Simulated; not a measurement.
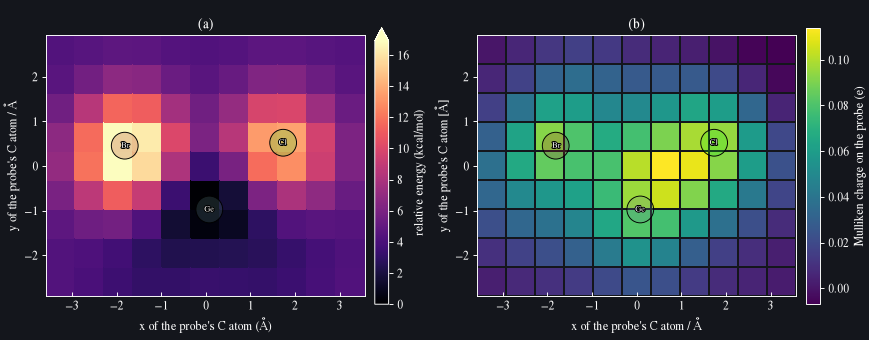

BrClGe (SMILES [Cl][Ge][Br]) with the probe CO. 
- The probe is moved over a plane parallel to the molecule's main plane, 2.70 Å above it.
- First axis: x of the probe's C atom. Second axis: y of the probe's C atom.
- Nothing is relaxed (molecule and probe rigid, the probe upright with C nearest the plane).
- Grid: 11 × 9 points.
- Energies are in kcal/mol, from the lowest grid point.
- These are results of an electronic-structure code, RKS PBE-D4/def2-SVPD, not measurements.

Panel (a) is the energy and panel (b) the computed Mulliken charge on the probe on the same grid.

In the figure: one coloured cell a grid point, labelled circles for the molecule's atoms, projected on the plane, one colour for all values above the top of the scale.

How does the Mulliken charge on the probe vary over the map, and what is it at the lowest grid point?

Leaving out the highest fifth of the energies, it runs from −0.01 e at x of the probe's C atom = 3.25 Å, y of the probe's C atom = 2.60 Å to 0.11 e at x of the probe's C atom = 0.65 Å, y of the probe's C atom = 0.00 Å. At the lowest grid point, x of the probe's C atom = 0.00 Å, y of the probe's C atom = −0.65 Å, it is 0.10 e.

Time and hardware: the run behind this (5 atoms in its input) needed 19 min of wall time on one thread of Arm Neoverse N1. Command: `dft run input.yaml --threads 1 --pin off --max-ram 2560MiB --backend cpu --events-out ev --progress --plain --runs-dir out`. The host was shared with other jobs. The program was a development build.
